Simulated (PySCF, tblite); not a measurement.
# C₆H₁₆B₂Si: geometry, infrared bands and NMR shifts

What infrared bands and NMR shifts should C₆H₁₆B₂Si (`BCB(CC=C)[SiH](C)C`) show?

Programs: tblite 0.8.0 and PySCF 2.14.0, with density-fitted response routines of our own. Each step states its level of theory. These are calculated values for one molecule in the gas phase, unless marked as measured. Atoms are numbered from 0 throughout.

## 1. Starting geometry

25 atoms, charge 0, multiplicity 1; geometry from: force field or distance geometry start.

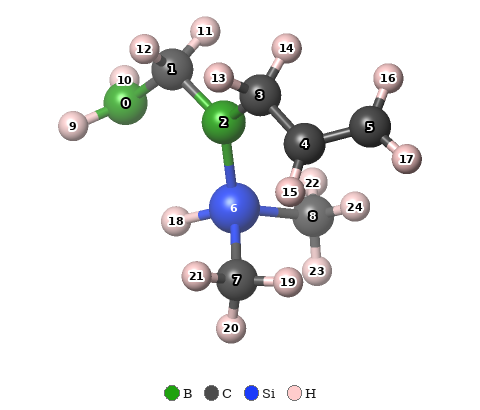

The starting geometry (boron green, carbon dark grey, silicon blue, hydrogen pink), atoms numbered; sticks join atoms by distance.

## 2. Relaxing the molecule with GFN2-xTB

What the job is given:

```
{"job": {"kind": "relax", "xc": "GFN2-xTB", "basis": "xTB"}, "charge": 0, "multiplicity": 1}
B     -0.641500     3.058700     0.658000
C      0.666400     2.341800     0.203200
B      0.492200     0.743100     0.148200
C      1.840300    -0.033700     0.010300
C      1.726300    -1.502800     0.039400
C      2.170400    -2.165800    -1.050000
Si    -1.279800     0.017400     0.227200
C     -1.435000    -1.474300     1.344100
C     -1.950400    -0.542600    -1.434400
H     -0.813500     3.251800     1.825600
H     -1.103600     3.902600    -0.057200
H      0.934400     2.617500    -0.832300
H      1.508800     2.489200     0.911100
H      2.492700     0.343300     0.857900
H      2.331900     0.349200    -0.914500
H      1.314400    -2.102900     0.839000
H      2.610200    -1.624500    -1.900000
H      2.130100    -3.250600    -1.124600
H     -2.217000     1.041800     0.779700
H     -1.064400    -2.351200     0.784100
H     -2.537900    -1.680500     1.517600
H     -0.929900    -1.310800     2.315900
H     -2.090700     0.299200    -2.115700
H     -2.921800    -1.089600    -1.215900
H     -1.243800    -1.302100    -1.807500
```

The run is started by

```bash
> OMP_NUM_THREADS=1 python probes_run.py task.json out
```

This one command runs all jobs of the session in turn.

Standard output:

```text
step      E/eV     max force
  0    -682.55480    2.954
  1    -682.84663    2.110
  2    -682.99080    0.967
  3    -683.08116    0.637
  4    -683.16787    0.343
  5    -683.18583    0.334
  6    -683.21776    0.302
  7    -683.23236    0.295
  8    -683.24563    0.229
  9    -683.25360    0.168
 10    -683.26080    0.178
 11    -683.26622    0.161
 12    -683.27027    0.125
 13    -683.27299    0.103
 14    -683.27525    0.095
 15    -683.27768    0.140
 16    -683.28017    0.122
 17    -683.28217    0.092
 18    -683.28369    0.067
 19    -683.28516    0.101
 20    -683.28678    0.120
 21    -683.28832    0.105
 22    -683.28945    0.080
 23    -683.29029    0.067
 24    -683.29113    0.078
 25    -683.29201    0.072
 26    -683.29289    0.074
 27    -683.29381    0.087
 28    -683.29493    0.082
 29    -683.29633    0.090
 30    -683.29780    0.068
 31    -683.29901    0.062
 32    -683.30008    0.076
 33    -683.30130    0.085
 34    -683.30265    0.085
 35    -683.30405    0.087
 36    -683.30545    0.090
 37    -683.30694    0.090
 38    -683.30843    0.086
 39    -683.30967    0.077
 40    -683.31058    0.058
 41    -683.31142    0.053
 42    -683.31239    0.058
 43    -683.31347    0.080
 44    -683.31453    0.111
 45    -683.31568    0.156
 46    -683.31711    0.130
 47    -683.31940    0.075
 48    -683.32006    0.058
 49    -683.32079    0.064
 50    -683.32120    0.062
 51    -683.32177    0.054
 52    -683.32231    0.063
 53    -683.32283    0.050
 54    -683.32335    0.067
 55    -683.32395    0.070
 56    -683.32469    0.066
 57    -683.32555    0.071
 58    -683.32649    0.089
 59    -683.32738    0.096
 60    -683.32825    0.085
 61    -683.32921    0.091
 62    -683.33068    0.096
 63    -683.33282    0.140
 64    -683.33556    0.152
 65    -683.33755    0.109
 66    -683.33916    0.080
 67    -683.34051    0.105
 68    -683.34232    0.145
 69    -683.34394    0.116
 70    -683.34502    0.059
 71    -683.34592    0.066
 72    -683.34685    0.081
 73    -683.34771    0.113
 74    -683.34871    0.088
 75    -683.34945    0.059
 76    -683.34995    0.037
 77    -683.35024    0.039
 78    -683.35066    0.051
 79    -683.35107    0.055
 80    -683.35152    0.053
 81    -683.35198    0.056
 82    -683.35249    0.047
 83    -683.35299    0.062
 84    -683.35350    0.064
 85    -683.35399    0.047
 86    -683.35451    0.051
 87    -683.35493    0.047
 88    -683.35529    0.055
 89    -683.35571    0.068
 90    -683.35622    0.062
 91    -683.35679    0.054
 92    -683.35735    0.052
 93    -683.35786    0.055
 94    -683.35835    0.052
 95    -683.35878    0.058
 96    -683.35921    0.067
 97    -683.35964    0.046
 98    -683.36025    0.045
 99    -683.36069    0.060
100    -683.36163    0.082
101    -683.36268    0.099
102    -683.36365    0.079
103    -683.36458    0.126
104    -683.36561    0.080
105    -683.36666    0.090
106    -683.36746    0.096
107    -683.36869    0.084
108    -683.37022    0.105
109    -683.37173    0.107
110    -683.37311    0.113
111    -683.37416    0.156
112    -683.37640    0.144
113    -683.37850    0.119
114    -683.38084    0.107
115    -683.38205    0.114
116    -683.38401    0.113
117    -683.38553    0.109
118    -683.38658    0.063
119    -683.38669    0.112
120    -683.38803    0.056
121    -683.38856    0.040
122    -683.38934    0.061
123    -683.38986    0.074
124    -683.39080    0.066
125    -683.39189    0.081
126    -683.39350    0.117
127    -683.39568    0.171
128    -683.39863    0.174
129    -683.40160    0.168
130    -683.40389    0.118
131    -683.40477    0.094
132    -683.40074    0.278
133    -683.40644    0.060
134    -683.40696    0.048
135    -683.40842    0.058
136    -683.40905    0.039
137    -683.40980    0.062
138    -683.41015    0.059
139    -683.41065    0.058
140    -683.41104    0.046
141    -683.41148    0.051
142    -683.41192    0.048
143    -683.41250    0.061
144    -683.41319    0.053
145    -683.41386    0.053
146    -683.41446    0.046
147    -683.41499    0.049
148    -683.41553    0.046
149    -683.41614    0.049
150    -683.41677    0.054
151    -683.41741    0.053
152    -683.41812    0.062
153    -683.41901    0.063
154    -683.42003    0.061
155    -683.42098    0.063
156    -683.42185    0.066
157    -683.42285    0.061
158    -683.42366    0.061
159    -683.42424    0.068
160    -683.42464    0.053
161    -683.42503    0.045
162    -683.42558    0.049
163    -683.42597    0.060
164    -683.42644    0.060
165    -683.42685    0.042
166    -683.42729    0.043
167    -683.42779    0.059
168    -683.42833    0.056
169    -683.42901    0.060
170    -683.42966    0.060
171    -683.43018    0.057
172    -683.43058    0.039
173    -683.43099    0.047
174    -683.43141    0.041
175    -683.43188    0.045
176    -683.43212    0.029
177    -683.43232    0.025
178    -683.43244    0.024
179    -683.43254    0.018
180    -683.43262    0.017
181    -683.43269    0.017
182    -683.43277    0.019
183    -683.43286    0.018
184    -683.43296    0.020
185    -683.43305    0.020
186    -683.43315    0.022
187    -683.43325    0.019
188    -683.43336    0.018
189    -683.43347    0.021
190    -683.43358    0.024
191    -683.43367    0.023
192    -683.43376    0.021
193    -683.43383    0.018
194    -683.43390    0.016
195    -683.43398    0.015
196    -683.43408    0.018
197    -683.43419    0.020
198    -683.43429    0.024
199    -683.43435    0.015
200    -683.43439    0.013
201    -683.43443    0.011
202    -683.43447    0.016
203    -683.43450    0.015
204    -683.43454    0.016
205    -683.43459    0.017
206    -683.43466    0.028
207    -683.43476    0.037
208    -683.43488    0.034
209    -683.43500    0.023
210    -683.43510    0.025
211    -683.43522    0.035
212    -683.43537    0.047
213    -683.43557    0.041
214    -683.43579    0.034
215    -683.43601    0.031
216    -683.43621    0.033
217    -683.43643    0.038
218    -683.43669    0.038
219    -683.43695    0.029
220    -683.43720    0.032
221    -683.43747    0.037
222    -683.43781    0.045
223    -683.43829    0.058
224    -683.43896    0.063
225    -683.43969    0.062
226    -683.44038    0.061
227    -683.44113    0.056
228    -683.44175    0.079
229    -683.44248    0.047
230    -683.44302    0.060
231    -683.44352    0.049
232    -683.44391    0.068
233    -683.44441    0.046
234    -683.44512    0.056
235    -683.44542    0.072
236    -683.44586    0.040
237    -683.44626    0.041
238    -683.44655    0.040
239    -683.44682    0.034
240    -683.44717    0.034
241    -683.44743    0.039
242    -683.44774    0.039
243    -683.44806    0.049
244    -683.44834    0.039
245    -683.44858    0.027
246    -683.44879    0.031
247    -683.44905    0.032
248    -683.44933    0.039
249    -683.44960    0.042
250    -683.44981    0.031
251    -683.44996    0.030
252    -683.45010    0.033
253    -683.45027    0.038
254    -683.45050    0.041
255    -683.45080    0.038
256    -683.45119    0.040
257    -683.45166    0.048
258    -683.45221    0.046
259    -683.45286    0.055
260    -683.45353    0.056
261    -683.45414    0.051
262    -683.45455    0.050
263    -683.45501    0.049
264    -683.45537    0.033
265    -683.45567    0.028
266    -683.45581    0.033
267    -683.45595    0.031
268    -683.45604    0.026
269    -683.45613    0.022
270    -683.45620    0.021
271    -683.45626    0.017
272    -683.45632    0.013
273    -683.45636    0.011
274    -683.45639    0.012
275    -683.45642    0.013
276    -683.45645    0.013
277    -683.45649    0.010
278    -683.45653    0.013
279    -683.45656    0.015
280    -683.45659    0.015
281    -683.45663    0.014
282    -683.45666    0.018
283    -683.45670    0.018
284    -683.45673    0.013
285    -683.45676    0.013
286    -683.45678    0.013
287    -683.45681    0.011
288    -683.45684    0.010
```

Along the way: (not every step is listed)

```csv
step,energy from step 0 (eV),largest force (eV/Å)
0,0.0000,2.9545
1,-0.2918,2.1102
2,-0.4360,0.9670
3,-0.5264,0.6366
4,-0.6131,0.3427
5,-0.6310,0.3336
6,-0.6630,0.3020
7,-0.6776,0.2949
8,-0.6908,0.2285
35,-0.7492,0.0872
62,-0.7759,0.0963
89,-0.8009,0.0676
116,-0.8292,0.1129
143,-0.8577,0.0609
170,-0.8749,0.0598
197,-0.8794,0.0196
224,-0.8842,0.0630
251,-0.8952,0.0295
278,-0.9017,0.0127
283,-0.9019,0.0185
284,-0.9019,0.0130
285,-0.9020,0.0135
286,-0.9020,0.0135
287,-0.9020,0.0112
288,-0.9020,0.0100
```

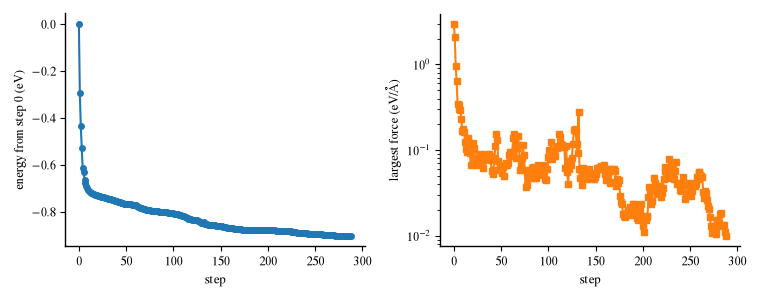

Energy and largest force along the relaxation.

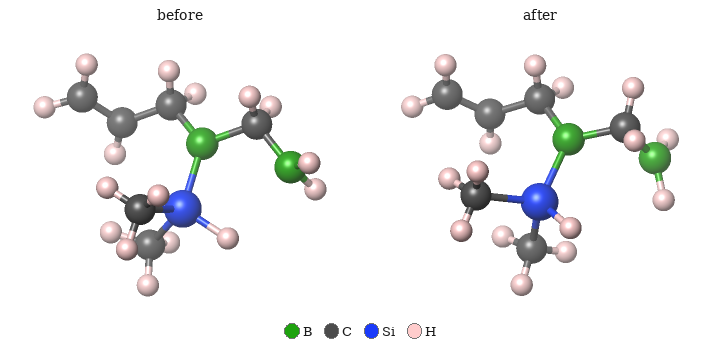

The geometry before (left) and after (right).

Close pairs (by a distance rule), those that changed most:

```csv
bond,before (Å),after (Å),change (Å)
B2–Si6,1.916,1.971,+0.055
C8–H23,1.136,1.085,-0.051
C7–H20,1.135,1.085,-0.050
Si6–C7,1.870,1.916,+0.046
C3–H13,1.134,1.096,-0.038
Si6–C8,1.877,1.912,+0.035
C4–C5,1.350,1.321,-0.030
B0–H10,1.199,1.170,-0.029
```

The end geometry stands in the next job.

## 3. Harmonic vibrations with GFN2-xTB

What the job is given:

```
{"job": {"kind": "ir", "xc": "GFN2-xTB", "basis": "xTB"}, "charge": 0, "multiplicity": 1}
B      0.125888     2.683209     1.707330
C      0.370697     2.508845     0.170635
B      0.327561     0.948154    -0.085431
C      1.734431     0.218214    -0.174434
C      1.715865    -1.275862    -0.131340
C      2.057326    -2.066037    -1.132988
Si    -1.414509     0.034582    -0.214488
C     -1.791370    -0.945106     1.388056
C     -1.556791    -1.206701    -1.661826
H      1.031337     2.788385     2.441752
H     -0.963359     2.679065     2.133672
H     -0.438601     2.986270    -0.381806
H      1.322693     2.943109    -0.135113
H      2.376551     0.581790     0.636110
H      2.224078     0.534085    -1.102890
H      1.386126    -1.705673     0.806277
H      2.390414    -1.669672    -2.079077
H      2.018323    -3.139780    -1.057361
H     -2.568786     0.955454    -0.389718
H     -1.136438    -1.805882     1.487094
H     -2.812917    -1.312002     1.398642
H     -1.653858    -0.322318     2.267473
H     -1.435622    -0.713334    -2.621379
H     -2.524827    -1.697361    -1.666875
H     -0.795148    -1.977289    -1.593180
```

Standard output:

```text
mode    cm-1     km/mol
  1     -18.5      0.56
  2      30.5      0.03
  3      55.9      0.23
  4      74.5      0.15
  5      88.6      0.02
  6     121.1      0.08
  7     124.1      0.13
  8     127.3      0.12
  9     154.2      0.74
 10     171.3      1.52
 11     175.0      1.33
 12     199.3      4.96
 13     252.4      0.62
 14     348.2     10.08
 15     373.5      4.94
 16     423.2      3.84
 17     499.1      3.95
 18     624.0     53.81
 19     636.1     25.00
 20     659.0     67.73
 21     688.8     24.52
 22     720.6     11.70
 23     731.8      8.56
 24     736.5     19.80
 25     793.4      5.32
 26     811.4     54.72
 27     819.5    117.87
 28     827.1     93.73
 29     845.2    246.20
 30     876.6     21.22
 31     892.3     24.48
 32     949.4     20.94
 33     972.2      6.19
 34    1014.0    183.57
 35    1022.9     69.73
 36    1039.6    137.57
 37    1047.2     20.72
 38    1086.8     34.56
 39    1132.9     45.05
 40    1188.4     12.63
 41    1201.4    102.35
 42    1246.2     23.78
 43    1296.5     11.45
 44    1362.7      3.50
 45    1369.7      3.08
 46    1414.8     13.87
 47    1441.2     10.61
 48    1475.8      1.91
 49    1492.0      0.13
 50    1494.6      0.07
 51    1496.5      0.09
 52    1500.5      0.16
 53    1713.9     22.46
 54    2071.0    425.49
 55    2630.6    114.48
 56    2662.7    138.92
 57    2918.0     24.91
 58    2938.3     23.65
 59    2981.9     16.17
 60    2985.2     57.57
 61    3034.2     37.38
 62    3035.3     13.41
 63    3039.7     24.81
 64    3042.9      5.60
 65    3044.4     27.90
 66    3046.0     56.79
 67    3048.2     39.76
 68    3091.6     27.65
 69    3117.0     56.68
```

Which atoms move in the most intense modes:

```csv
cm⁻¹,km/mol,atoms
820,117.9,"H19 19 %, H21 16 %, H18 12 %, H22 12 %"
845,246.2,"H23 23 %, H20 17 %, H24 10 %"
1014,183.6,"C1 22 %, B2 19 %, H11 16 %"
1040,137.6,"B2 30 %, C1 22 %"
1201,102.3,"H9 39 %, H10 38 %, B0 20 %"
2071,425.5,H18 97 %
2631,114.5,"H9 63 %, H10 33 %"
2663,138.9,"H10 59 %, H9 30 %, B0 11 %"
```

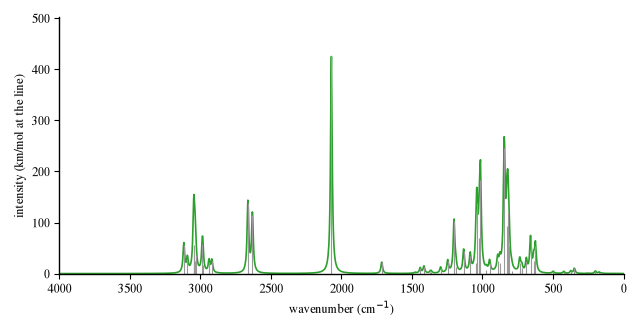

The infrared spectrum from these modes, unscaled. Lines are broadened to a width of 14 cm⁻¹ (Lorentzian).

## 4. Shielding tensors: PBE0/pcSseg-1

Settings changed since step 3:

```diff
@@ -1,2 +1,2 @@
-{"job": {"kind": "ir", "xc": "GFN2-xTB", "basis": "xTB"}, "charge": 0, "multiplicity": 1}
+{"job": {"kind": "nmr", "xc": "PBE0", "basis": "pcSseg-1"}, "charge": 0, "multiplicity": 1}
 B      0.125888     2.683209     1.707330
```

Level: GIAO PBE0/pcSseg-1 NMR shielding, non-relativistic, gas phase.

Standard output:

```text
coarse grid: 20232 points
cycle   1  E = -576.7367399187  dE =  5.378e-01  |g| = 5.979e-01  |ddm| = 4.330e+00
cycle   2  E = -576.7222744100  dE =  1.447e-02  |g| = 6.456e-01  |ddm| = 1.068e+00
cycle   3  E = -576.8323195904  dE = -1.100e-01  |g| = 3.632e-02  |ddm| = 5.653e-01
cycle   4  E = -576.8326109733  dE = -2.914e-04  |g| = 1.996e-02  |ddm| = 6.848e-02
cycle   5  E = -576.8327181871  dE = -1.072e-04  |g| = 5.052e-03  |ddm| = 2.302e-02
cycle   6  E = -576.8327240369  dE = -5.850e-06  |g| = 1.898e-03  |ddm| = 5.813e-03
final grid: 187544 points
cycle   7  E = -576.8815181888  dE = -5.319e-05  |g| = 9.923e-03  |ddm| = 3.874e-02
cycle   8  E = -576.8815113169  dE =  6.872e-06  |g| = 1.131e-02  |ddm| = 1.700e-02
cycle   9  E = -576.8815437557  dE = -3.244e-05  |g| = 9.846e-04  |ddm| = 8.789e-03
cycle  10  E = -576.8815439859  dE = -2.302e-07  |g| = 3.407e-04  |ddm| = 1.115e-03
cycle  11  E = -576.8815440147  dE = -2.887e-08  |g| = 8.795e-05  |ddm| = 3.687e-04
cycle  12  E = -576.8815440168  dE = -2.060e-09  |g| = 2.016e-05  |ddm| = 9.914e-05
cycle  13  E = -576.8815440169  dE = -1.046e-10  |g| = 4.099e-06  |ddm| = 2.678e-05
converged SCF energy = -576.8815440169

GIAO shielding tensors (ppm)
atom      isotropic    diamagn.    paramagn.     s11        s22        s33       span
  0 B       11.431     193.047    -181.615    -65.947    -32.614    132.856    198.804
  1 C      112.847     258.079    -145.232     15.404    132.637    190.500    175.096
  2 B       -8.688     198.003    -206.691   -102.747    -49.394    126.078    228.825
  3 C      134.821     254.734    -119.913    113.368    134.740    156.354     42.986
  4 C       39.408     259.156    -219.748    -86.473     40.294    164.403    250.877
  5 C       65.226     254.890    -189.664    -46.921     85.386    157.214    204.135
  6 Si     393.938     882.148    -488.209    370.016    389.843    421.956     51.940
  7 C      194.277     255.067     -60.790    189.941    193.468    199.424      9.483
  8 C      191.340     254.218     -62.878    186.041    193.181    194.797      8.755
  9 H       23.807      30.285      -6.478     15.781     26.917     28.724     12.943
 10 H       23.463      30.325      -6.862     14.489     26.504     29.396     14.907
 11 H       27.472      32.702      -5.230     24.885     26.759     30.773      5.888
 12 H       27.563      32.294      -4.731     25.761     26.334     30.595      4.834
 13 H       28.673      33.050      -4.377     24.520     28.502     32.998      8.479
 14 H       29.116      33.856      -4.741     25.374     30.301     31.672      6.298
 15 H       25.365      34.831      -9.466     22.330     25.803     27.962      5.632
 16 H       26.342      32.361      -6.018     22.531     26.574     29.921      7.390
 17 H       26.386      30.276      -3.890     22.955     26.099     30.103      7.148
 18 H       27.188      31.204      -4.016     24.412     24.996     32.157      7.745
 19 H       31.966      33.721      -1.755     27.128     30.262     38.508     11.380
 20 H       31.514      30.278       1.236     27.252     28.126     39.163     11.911
 21 H       31.891      32.537      -0.646     26.870     29.631     39.173     12.304
 22 H       31.753      32.001      -0.248     27.926     28.486     38.846     10.921
 23 H       31.634      30.302       1.332     27.071     28.845     38.986     11.915
 24 H       31.076      34.013      -2.937     25.434     29.256     38.539     13.105
```

Run time: 73 s. Hardware: 1 thread of Arm Neoverse V2, shared host; peak memory 1.1 GiB.

Shifts follow as δ = σ(reference) − σ, with reference shieldings (ppm) from runs at the same level and on the same kind of geometry: 1H TMS 31.72, 13C TMS 186.9, 29Si TMS 349.2, 11B BF3·OEt2 100.1. The references are single molecules in the gas phase. Atoms listed in one row are averaged.

```csv
atoms,environment,σ (ppm),δ (ppm),δ scaled to CDCl3
C4,alkene CH,39.4,147.5,142.1
C5,terminal =CH2 carbon,65.2,121.7,116.9
C1,sp3 CH2 bonded to 2 B,112.8,74.1,70.4
C3,allylic sp3 CH2 bonded to B,134.8,52.1,48.9
"C7, C8",methyl carbon bonded to Si,192.8,-5.9,-7.7
"H9, H10",hydrogen on a boron bonded to C,23.63,8.08,–
H15,hydrogen on an alkene CH,25.36,6.35,6.09
H16,hydrogen on a terminal =CH2 carbon,26.34,5.37,5.17
H17,hydrogen on a terminal =CH2 carbon,26.39,5.33,5.13
H18,"hydrogen on a silicon bonded to 2 C, B",27.19,4.53,–
"H11, H12",hydrogen on an sp3 CH2 bonded to 2 B,27.52,4.20,4.06
"H13, H14",hydrogen on an allylic sp3 CH2 bonded to B,28.89,2.82,2.77
"H19, H20, H21, H22, H23, H24",hydrogen on a methyl carbon bonded to Si,31.64,0.08,0.18
B2,"boron bonded to 2 C, Si",-8.7,108.8,–
B0,"boron bonded to C, 2 H",11.4,88.6,–
Si6,"silicon bonded to 2 C, B, H",393.9,-44.8,–
```

The scaled column applies a straight-line fit of computed shieldings to shifts measured in CDCl3 (root-mean-square error 0.16 ppm for H, 1.9 ppm for C).

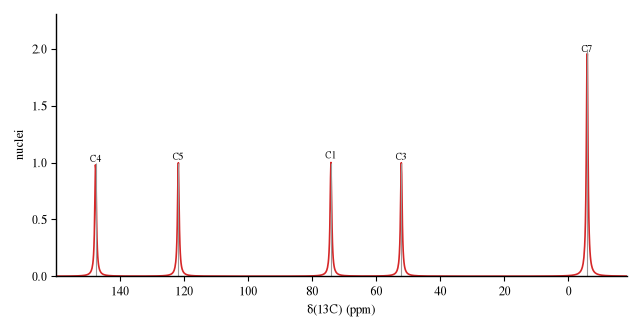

13C lines at the computed shifts, without couplings. Lines are broadened to a width of 0.61 ppm (Lorentzian).

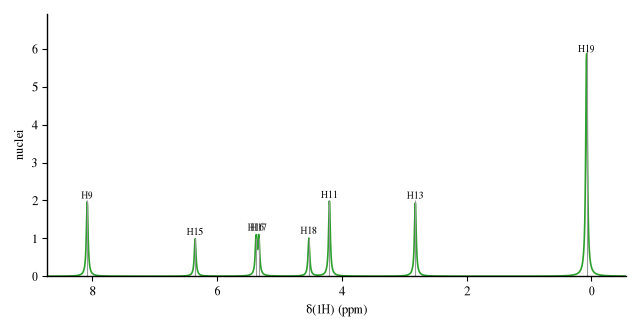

1H lines at the computed shifts, without couplings. Lines are broadened to a width of 0.03 ppm (Lorentzian).

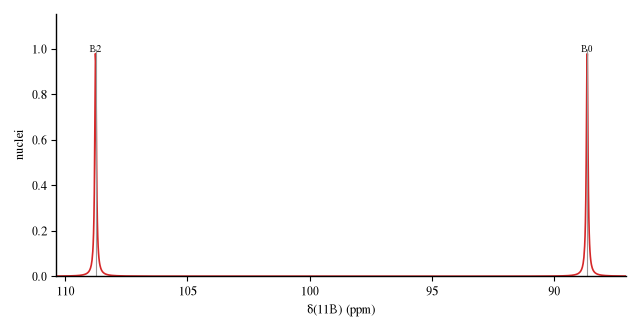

11B lines at the computed shifts, without couplings. Lines are broadened to a width of 0.08 ppm (Lorentzian).

The run also stored atomic charges by several schemes (e):

```csv
atoms,Mulliken,IAO,Hirshfeld,ESP fit
B0,0.12,0.07,0.16,0.41
C1,-0.59,-0.52,-0.21,-0.36
B2,0.13,0.08,0.13,0.15
C3,-0.39,-0.39,-0.14,-0.21
C4,-0.25,-0.12,-0.03,-0.05
C5,-0.16,-0.33,-0.11,-0.56
Si6,0.67,0.75,0.29,0.75
"C7, C8",-0.62,-0.70,-0.22,-0.68
```

ESP fit charges:

B0 0.41; C1 -0.36; B2 0.15; C3 -0.21; C4 -0.05; C5 -0.56; Si6 0.75; C7 -0.62; C8 -0.75; H9 -0.15; H10 -0.16; H11 0.06; H12 0.07; H13 0.08; H14 0.11; H15 0.12; H16 0.22; H17 0.20; H18 -0.22; H19 0.13; H20 0.15; H21 0.12; H22 0.15; H23 0.18; H24 0.18

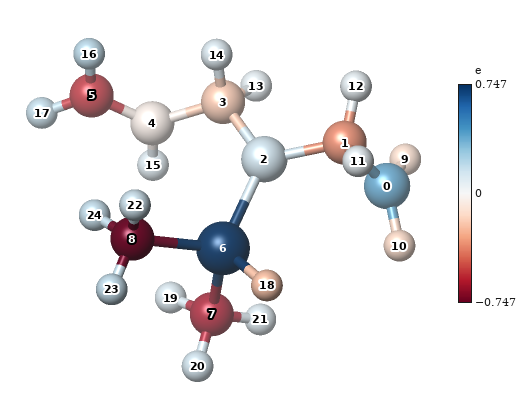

ESP fit charges, as colours on the atoms.

Mayer bond orders: B0–C1 1.01, C1–B2 0.99, B2–C3 0.99, C3–C4 1.05, C4–C5 1.99, B2–Si6 0.90, Si6–C7 0.95, Si6–C8 0.97.

## 5. Results

| quantity | value |
| --- | --- |
| strongest single infrared mode (GFN2-xTB) | 2071 cm⁻¹, 425 km/mol |
| zero-point energy (GFN2-xTB) | 126.6 kcal/mol |
| 13C shifts against TMS (PBE0/pcSseg-1, means over atoms taken as alike) | 147.5, 121.7, 74.1, 52.1, -5.9 ppm |
| 1H shifts against TMS (PBE0/pcSseg-1, means over atoms taken as alike) | 8.08, 6.35, 5.37, 5.33, 4.53, 4.20, 2.82, 0.08 ppm |
| 11B shifts against BF3·OEt2 (PBE0/pcSseg-1) | 108.8, 88.6 ppm |
| 29Si shifts against TMS (PBE0/pcSseg-1) | -44.8 ppm |

In words: The optimisation took 288 steps and gained 0.902 eV; among the close pairs (by a distance rule), B2–Si6 changed most, from 1.916 to 1.971 Å. The lowest mode is slightly imaginary (18i cm⁻¹), a soft motion within the noise of the Hessian, so the minimum is not strictly shown. The strongest single mode, at 2071 cm⁻¹, moves mainly H18. Unscaled tight-binding wavenumbers are off by several per cent, some by more. Its intensities can rank the bands wrongly. C4 (alkene CH) lies farthest downfield among carbon, at 147.5 ppm; the olefinic region. At PBE0/pcSseg-1: The widest tensor belongs to C4: span 251 ppm, with a paramagnetic part of -220 ppm.
